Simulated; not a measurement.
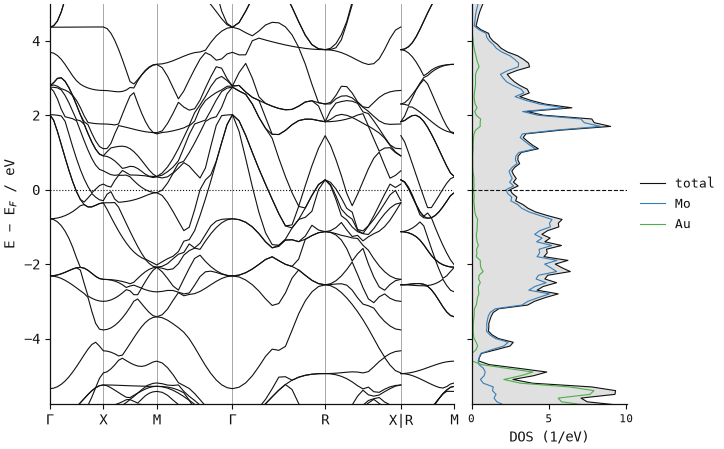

Band structure and density of states. Energies are counted from the Fermi level. The partial curves are projected on Löwdin-orthogonalised atomic shells.

Which Bravais lattice do the labels of the path belong to?

Answer. A simple cubic lattice: the path Γ–X–M–Γ–R–X|R–M runs through the special points of its Brillouin zone.

System: Mo₃Au, space group Pm-3m (No. 221), 4 atoms in the cell.

```xyz
4
Lattice="3.9975 0.0000 0.0000 0.0000 3.9975 0.0000 0.0000 0.0000 3.9975" Properties=species:S:1:pos:R:3 pbc="T T T"
Mo    0.0000    1.9987    1.9987
Mo    1.9987    0.0000    1.9987
Mo    1.9987    1.9987    0.0000
Au    0.0000    0.0000    0.0000
```

Method: DFT PBE, scalar-relativistic, plane waves, PAW, no spin polarisation, 12×12×12 k mesh, 420 eV cutoff.

Metal, semiconductor or insulator?

Answer. A metal: 4 bands cross the Fermi level along this path.

On which lines of the path do bands cross the Fermi level?

Answer. Bands cross the Fermi level on every line of the path.

Which states dominate at the Fermi level?

Answer. By projected weight, the states within 0.3 eV of the Fermi level are Mo almost alone.

What is the density of states at the Fermi level?

Answer. The density of states at the Fermi level is about 2.8 per eV and cell (mean within 0.25 eV), or 0.69 per atom.

The structure is an invented one, so it need not be a known or stable phase. Spin-orbit coupling is left out, which matters for Au.

Run time: the PBE single point behind this (4 atoms in its input) took 36 s of wall time on one thread of Arm Neoverse V2, with a peak memory of 0.47 GiB. Command: `dft run input.yaml --threads 1 --pin off --max-ram 2048MiB --backend cpu --events-out ev --progress --plain --runs-dir out`. The host was shared with other jobs. The program was a development build.
